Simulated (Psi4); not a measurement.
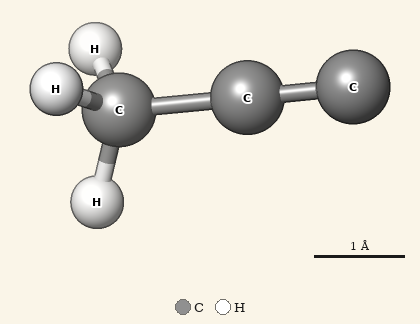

Figure 1. The structure as given in the input (ball-and-stick view, seen at a tilt). Bond lengths as drawn: C–C 1.23 to 1.49 Å and C–H 1.11 Å.

Energy and gradient calculation of C₃H₃ (charge −1)

System: C₃H₃, charge −1.
Method: HF/3-21G, RHF (Psi4 1.11).

The geometry comes from this level: GFN2-xTB.

Log
```
gradient() will perform analytic gradient computation.

   => Loading Basis Set <=

    Name: 3-21G
    Role: ORBITAL
    Keyword: BASIS

         ---------------------------------------------------------
                                   SCF
                              RHF Reference
                        1 Threads,   1525 MiB Core
         ---------------------------------------------------------

  ==> Geometry <==

    Molecular point group: c1
    Full point group: C1

    Geometry (in Angstrom), charge = -1, multiplicity = 1:

       Center              X                  Y                   Z               Mass
    ------------   -----------------  -----------------  -----------------  -----------------
         C            0.132473453966    -1.307205303388     0.630793956821    12.000000000000
         C            0.018403453966    -0.205475303388     0.099403956821    12.000000000000
         C           -0.113046546034     1.132554696612    -0.546726043179    12.000000000000
         H           -0.964176546034     1.174414696612    -1.255326043179     1.007825032230
         H            0.791743453966     1.411054696612    -1.122596043179     1.007825032230
         H           -0.278006546034     1.940624696612     0.193353956821     1.007825032230

  Running in c1 symmetry.

  Rotational constants: A =      5.29873  B =      0.30431  C =      0.30431 [cm^-1]
  Rotational constants: A = 158851.97868  B =   9122.96312  C =   9122.91605 [MHz]
  Nuclear repulsion =   52.046540733745957

  Charge       = -1
  Multiplicity = 1
  Electrons    = 22
  Nalpha       = 11
  Nbeta        = 11

  ==> Algorithm <==

  SCF Algorithm Type is PK.
  DIIS enabled.
  MOM disabled.
  Fractional occupation disabled.
  Guess Type is SAD.
  Energy threshold   = 1.00e-09
  Density threshold  = 1.00e-08
  Integral threshold = 1.00e-12

  ==> Primary Basis <==

  Basis Set: 3-21G
    Blend: 3-21G
    Number of shells: 21
    Number of basis functions: 33
    Number of Cartesian functions: 33
    Spherical Harmonics?: true
    Max angular momentum: 1

  ==> Integral Setup <==

  Using in-core PK algorithm.
   Calculation information:
      Number of atoms:                   6
      Number of AO shells:              21
      Number of primitives:             36
      Number of atomic orbitals:        33
      Number of basis functions:        33

      Integral cutoff                 1.00e-12
      Number of threads:                 1

  Performing in-core PK
  Using 315282 doubles for integral storage.
  We computed 25727 shell quartets total.
  Whereas there are 26796 unique shell quartets.

  ==> DiskJK: Disk-Based J/K Matrices <==

    J tasked:                  Yes
    K tasked:                  Yes
    wK tasked:                  No
    Memory [MiB]:             1144
    Schwarz Cutoff:          1E-12

  Minimum eigenvalue in the overlap matrix is 3.3979021831E-03.
  Reciprocal condition number of the overlap matrix is 8.3317154679E-04.
    Using symmetric orthogonalization.

  ==> Pre-Iterations <==

  SCF Guess: Superposition of Atomic Densities via on-the-fly atomic UHF (no occupation information).

   -------------------------
    Irrep   Nso     Nmo
   -------------------------
     A         33      33
   -------------------------
    Total      33      33
   -------------------------

  ==> Iterations <==

                        Total Energy        Delta E     RMS |[F,P]|

   @RHF iter SAD:  -113.50994404187902   -1.13510e+02   0.00000e+00
   @RHF iter   1:  -114.46156937318656   -9.51625e-01   1.20835e-02 DIIS/ADIIS
   @RHF iter   2:  -114.55643544535388   -9.48661e-02   5.17000e-03 DIIS/ADIIS
   @RHF iter   3:  -114.57010290027486   -1.36675e-02   1.44166e-03 DIIS/ADIIS
   @RHF iter   4:  -114.57142662282256   -1.32372e-03   5.14299e-04 DIIS/ADIIS
   @RHF iter   5:  -114.57162246657501   -1.95844e-04   5.54053e-05 DIIS
   @RHF iter   6:  -114.57162653922903   -4.07265e-06   1.23188e-05 DIIS
   @RHF iter   7:  -114.57162669620089   -1.56972e-07   2.40459e-06 DIIS
   @RHF iter   8:  -114.57162670195545   -5.75456e-09   6.41606e-07 DIIS
   @RHF iter   9:  -114.57162670227085   -3.15396e-10   8.05685e-08 DIIS
   @RHF iter  10:  -114.57162670227954   -8.69704e-12   1.38416e-08 DIIS
   @RHF iter  11:  -114.57162670227983   -2.84217e-13   2.10892e-09 DIIS
  Energy and wave function converged.

  ==> Post-Iterations <==

    Orbital Energies [Eh]
    ---------------------

    Doubly Occupied:

       1A    -10.995764     2A    -10.852591     3A    -10.834642
       4A     -0.795858     5A     -0.675576     6A     -0.394955
       7A     -0.375836     8A     -0.375768     9A     -0.113368
      10A     -0.081919    11A     -0.081913

    Virtual:

      12A      0.458644    13A      0.474218    14A      0.474285
      15A      0.592364    16A      0.592499    17A      0.648858
      18A      0.908353    19A      1.130762    20A      1.188500
      21A      1.188553    22A      1.322040    23A      1.322102
      24A      1.440548    25A      1.440780    26A      1.459649
      27A      1.514644    28A      1.514693    29A      1.595848
      30A      1.619212    31A      1.865987    32A      2.314954
      33A      2.486716

    Final Occupation by Irrep:
              A
    DOCC [    11 ]
    NA   [    11 ]
    NB   [    11 ]

  @RHF Final Energy:  -114.57162670227983

   => Energetics <=

    Nuclear Repulsion Energy =             52.0465407337459567
    One-Electron Energy =                -262.0799601042177187
    Two-Electron Energy =                  95.4617926681919329
    Total Energy =                       -114.5716267022798291

Computation Completed

Properties will be evaluated at   0.000000,   0.000000,   0.000000 [a0]

Properties computed using the SCF density matrix

 Multipole Moments:

 ------------------------------------------------------------------------------------
     Multipole            Electronic (a.u.)      Nuclear  (a.u.)        Total (a.u.)
 ------------------------------------------------------------------------------------

 L = 1.  Multiply by 2.5417464519 to convert [e a0] to [Debye]
 Dipole X            :          0.2166876           -0.4222734           -0.2055858
 Dipole Y            :         -2.1839633            4.2430751            2.0591118
 Dipole Z            :          1.0541312           -2.0479659           -0.9938348
 Magnitude           :                                                    2.2956294

 ------------------------------------------------------------------------------------

	total time  =          1 seconds =       0.02 minutes

         ------------------------------------------------------------
                                   SCF GRAD
         ------------------------------------------------------------

  ==> Geometry <==

    Molecular point group: c1
    Full point group: C1

    Geometry (in Angstrom), charge = -1, multiplicity = 1:

       Center              X                  Y                   Z               Mass
    ------------   -----------------  -----------------  -----------------  -----------------
         C            0.132473453966    -1.307205303388     0.630793956821    12.000000000000
         C            0.018403453966    -0.205475303388     0.099403956821    12.000000000000
         C           -0.113046546034     1.132554696612    -0.546726043179    12.000000000000
         H           -0.964176546034     1.174414696612    -1.255326043179     1.007825032230
         H            0.791743453966     1.411054696612    -1.122596043179     1.007825032230
         H           -0.278006546034     1.940624696612     0.193353956821     1.007825032230

  Nuclear repulsion =   52.046540733745957

  ==> Basis Set <==

  Basis Set: 3-21G
    Blend: 3-21G
    Number of shells: 21
    Number of basis functions: 33
    Number of Cartesian functions: 33
    Spherical Harmonics?: true
    Max angular momentum: 1

  ==> DirectJKGrad: Integral-Direct SCF Gradients <==

    Gradient:                    1
    J tasked:                  Yes
    K tasked:                  Yes
    wK tasked:                  No
    Integrals threads:           1
    Schwarz Cutoff:          1E-12

  -Total Gradient:
     Atom            X                  Y                   Z
    ------   -----------------  -----------------  -----------------
       1       -0.000494765304     0.006171226625    -0.002995597534
       2        0.001622826011    -0.019230756648     0.009368432970
       3        0.000018162698     0.002331779155    -0.001167864568
       4       -0.007820317181     0.000538307803    -0.006564281252
       5        0.008187325828     0.002727253859    -0.005315390091
       6       -0.001513232053     0.007462189206     0.006674700476

	total time  =          0 seconds =       0.00 minutes
```

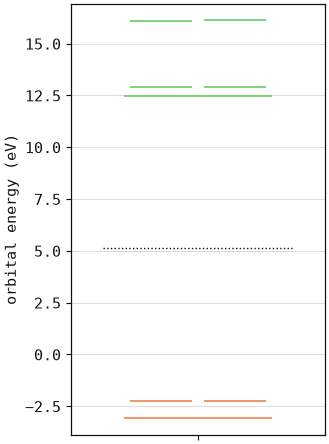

Figure 2. Orbital energies near the frontier; the dotted line parts filled from empty levels, and levels within 0.02 eV of each other stand side by side. Highest filled −2.23 eV, lowest empty 12.48 eV, 14.71 eV apart.

The run was set up as follows.

Input file (c3h3_ase.py)
```python
import numpy as np
from ase.calculators.psi4 import Psi4
from ase.io import read

mol = read('c3h3.xyz')
calc = Psi4(atoms=mol, method='hf', basis='3-21G', memory='1600MB', num_threads=1, charge=-1, multiplicity=1, label='calc')
calc.psi4.set_options({'puream': True, 'e_convergence': 1e-09, 'd_convergence': 1e-08, 'scf_type': 'pk'})
mol.calc = calc

forces = mol.get_forces()
print(f'energy: {mol.get_potential_energy():.6f} eV')
print('forces / eV A^-1')
print(np.round(forces, 5))
```

File c3h3.xyz
```
6
C3H3
C      0.201240    -1.998200     0.964310
C      0.087170    -0.896470     0.432920
C     -0.044280     0.441560    -0.213210
H     -0.895410     0.483420    -0.921810
H      0.860510     0.720060    -0.789080
H     -0.209240     1.249630     0.526870
```

Launch command:
```bash
python c3h3_ase.py
```

Summary

| quantity | value |
| --- | --- |
| outcome | converged |
| total energy | −114.571627 hartree |
| basis functions | 33 |
| largest force | 1.103 eV/Å |
| HOMO | −2.23 eV |
| LUMO | 12.48 eV |
| hardware | 1 thread of Intel Xeon (Sapphire Rapids), 16 GiB of memory available, shared host |
| wall time | 1.8 s |
| peak memory | 0.19 GiB |
